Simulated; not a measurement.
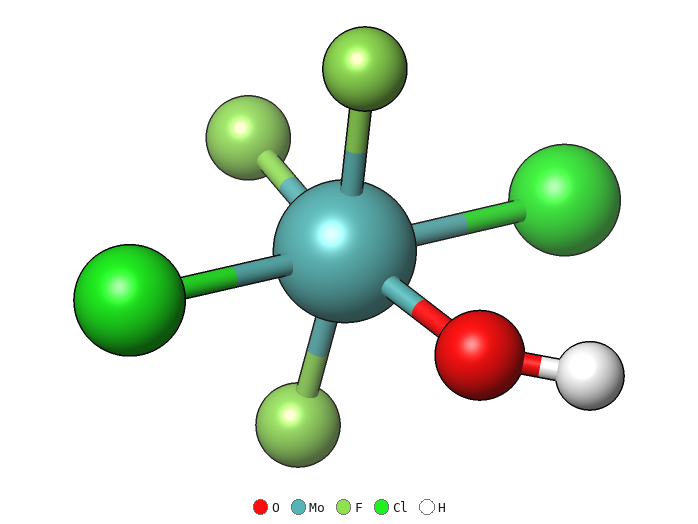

The picture shows the input geometry.

The calculation was set up as follows.

```yaml
crystal:
  periodic: [false, false, false]
  atoms:
    - {symbol: O, position_ang: [-0.297005, -1.493037, 0.187560]}
    - {symbol: Mo, position_ang: [0.163458, 0.238609, -0.131548]}
    - {symbol: F, position_ang: [1.438347, 0.252516, 1.187347]}
    - {symbol: F, position_ang: [-0.968851, 0.385727, -1.567247]}
    - {symbol: F, position_ang: [0.324525, 2.059752, -0.183698]}
    - {symbol: Cl, position_ang: [-1.533524, 0.714255, 1.374995]}
    - {symbol: Cl, position_ang: [1.820267, -0.213591, -1.602125]}
    - {symbol: H, position_ang: [-0.947216, -1.944232, 0.734724]}
basis:
  gaussian: {orbitals: def2-SVP}
hamiltonian: {xc: {name: BLYP}, dispersion: d3bj}
md: {timestep: 0.5 fs, n_steps: 50, ensemble: nvt_langevin, temperature: 1000, initial_velocities: maxwell_boltzmann, friction: 0.01, seed: 187}
```

It was started with:

```sh
dft run in.yaml --threads 4 --pin off --events-out ev --progress --plain --max-ram 11315MiB
```

Output (its end):

```
mean field -37103.54583606 eV, -1363.5301597885 hartree, gradient 2.5e-5 eV, S^2 0.000000; 1 other end points of the search recorded, 0 dependent functions left out
the calculation of the forces begins
reference -37103.54626781 eV, -1363.5301756550 hartree; 42, 42 occupied and 86, 86 virtual orbitals, 1338 factors
md step    50: t =    25.00 fs  T =   435.0 K  F+E_penalty+E_count = -37104.13457919 eV  E_kin = 0.449871 eV  (39 SCF iters, 11 dispersion substeps)
Total energy: -37104.13501094 eV, -1363.5518115661 hartree
Atom 0 at    -0.345625    -1.593030     0.126918 Å, force     0.150070     0.315358    -0.299538 eV/Å
Atom 1 at     0.099908     0.229659    -0.138516 Å, force     1.482349     0.012481     0.925352 eV/Å
Atom 2 at     1.332731    -0.012916     1.306814 Å, force    -0.293404     0.527039    -0.869185 eV/Å
Atom 3 at    -0.804240     0.388875    -1.730583 Å, force    -0.861851    -0.059904    -0.059242 eV/Å
Atom 4 at     0.378531     2.155809    -0.204438 Å, force    -0.201163    -1.814551     0.414079 eV/Å
Atom 5 at    -1.549314     0.611077     1.496249 Å, force    -0.106222     0.430072    -0.341383 eV/Å
Atom 6 at     1.941801    -0.151148    -1.624544 Å, force    -0.247501     0.056899     0.663877 eV/Å
Atom 7 at    -0.494966    -2.217119     0.884345 Å, force     0.077722     0.532605    -0.433959 eV/Å
Dipole moment:    -0.262890    -0.601481     0.227315 e Å
```

Self-consistency was reached.

Cost: the run behind this (8 atoms in its input) took 84 s of wall time on 4 threads of Intel Xeon Platinum 8488C. The host was shared, so the time is rough. The program was a development build.
